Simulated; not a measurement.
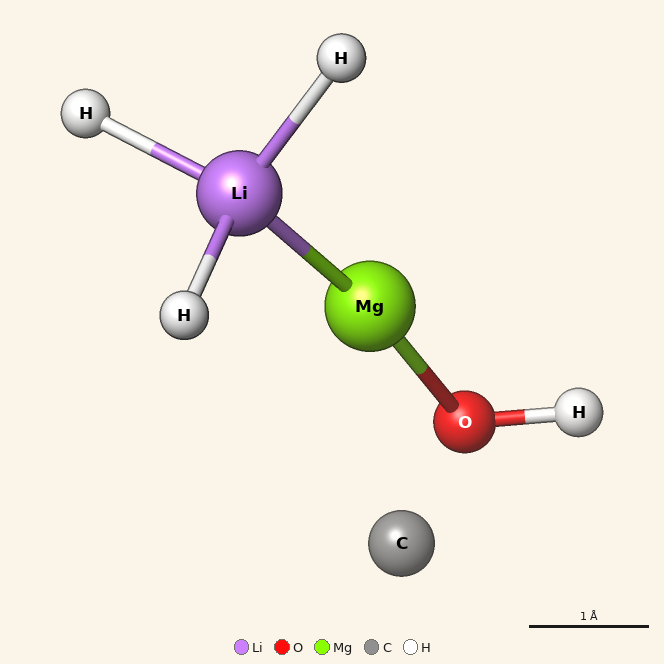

The picture shows the input geometry.

Input file:

```yaml
crystal:
  periodic: [false, false, false]
  atoms:
    - {symbol: Li, position_ang: [-1.655219, 0.404548, -0.585787]}
    - {symbol: O, position_ang: [1.945013, -0.569780, 0.731348]}
    - {symbol: Mg, position_ang: [0.160847, -0.218636, 0.139908]}
    - {symbol: C, position_ang: [3.515569, 0.254939, 0.730635]}
    - {symbol: H, position_ang: [2.027443, -1.433266, 1.148611]}
    - {symbol: H, position_ang: [-1.917174, 1.929501, -0.219731]}
    - {symbol: H, position_ang: [-1.711548, 0.254205, -2.167661]}
    - {symbol: H, position_ang: [-2.833322, -0.462809, 0.037002]}
basis:
  gaussian: {orbitals: def2-SVP}
total_charge: 1
hamiltonian: {xc: pbe, dispersion: d4}
relax: {f_tol: 0.03, max_steps: 250}
```

It was started with:

```sh
dft run in.yaml --threads 2 --pin off --events-out ev --progress --plain --max-ram 4352MiB
```

Result (its end):

```
mean field -8776.50433690 eV, -322.5305854529 hartree, gradient 1.6e-5 eV, S^2 0.000000; 2 other end points of the search recorded, 0 dependent functions left out
the calculation of the forces begins
reference -8776.50438871 eV, -322.5305873567 hartree; 16, 16 occupied and 59, 59 virtual orbitals, 848 factors
Total energy: -8776.60275797 eV, -322.5342023605 hartree
Atom 0 at    -2.210421     1.231406    -2.844730 Å, force     0.007199    -0.006940     0.005760 eV/Å
Atom 1 at     2.112734    -0.870048     0.928051 Å, force     0.015811     0.026460     0.013291 eV/Å
Atom 2 at    -0.644235    -0.866355    -0.586812 Å, force     0.002432     0.007641    -0.008264 eV/Å
Atom 3 at     1.160391    -0.233611     0.364370 Å, force    -0.002347    -0.007105     0.006582 eV/Å
Atom 4 at     2.785470    -0.260235     1.343923 Å, force    -0.025502    -0.020023    -0.021264 eV/Å
Atom 5 at    -0.718840     0.726989     1.155016 Å, force     0.000066    -0.001286     0.003476 eV/Å
Atom 6 at    -1.558687     0.097294    -1.810387 Å, force    -0.001507     0.000670     0.004210 eV/Å
Atom 7 at    -1.394803     0.333263     1.264894 Å, force     0.003848     0.000583    -0.003791 eV/Å
Dipole moment:    -1.410234     1.011849    -1.515016 e Å
```

Cost: the calculation behind this (8 atoms in its input) took 81 s on 2 threads of Arm Neoverse V2. The host was shared, so the time is rough. The program was a development build.
